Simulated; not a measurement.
The Fm⁺ ion in the configuration [Rn] 5f12 7p1 (high spin). The calculation used the in-house radial solver at this level: scalar-relativistic Kohn-Sham, LDA (Slater exchange, Perdew-Wang correlation), spin-polarised, spherical densities, finite nucleus.

```
Z 100
configuration [Rn] 5f12 7p1
relativity scalar-relativistic
functional lda,pw
spin polarised
nucleus finite rms 5.8852 fm
c 137.035999084
```

Wanted: the number of electrons inside radius r (solid) and the radial density 4πr²ρ (dashed).

The count levels off at 99 electrons. Half of them lie within 0.325 bohr, 90 % within 1.29 bohr and 99 % within 3.22 bohr. The radial density has minima at 0.0151, 0.0659, 0.185 and 0.544 bohr, where the count stands at 1.8, 10.7, 30.3 and 64.6; these part the shells that the density resolves.

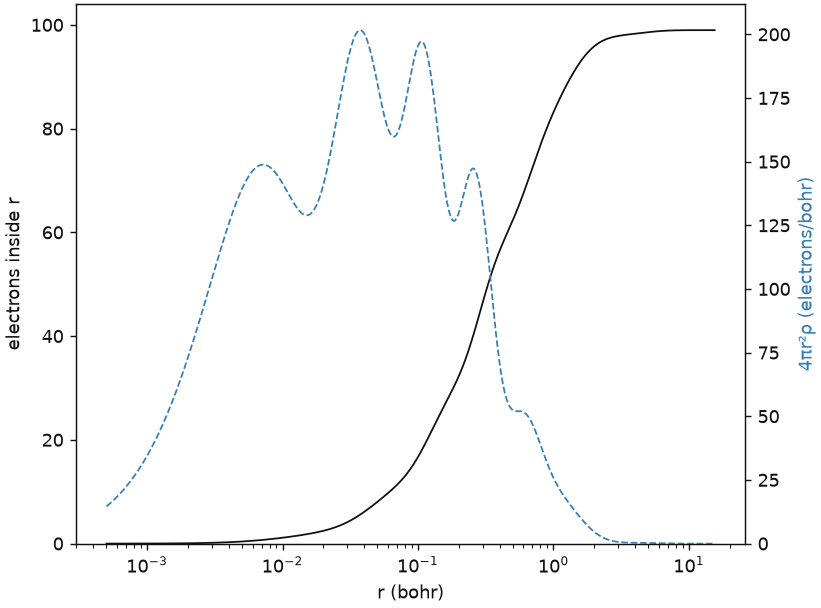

Time and hardware: the run behind this took 0.74 s of wall time on one thread (processor not recorded).
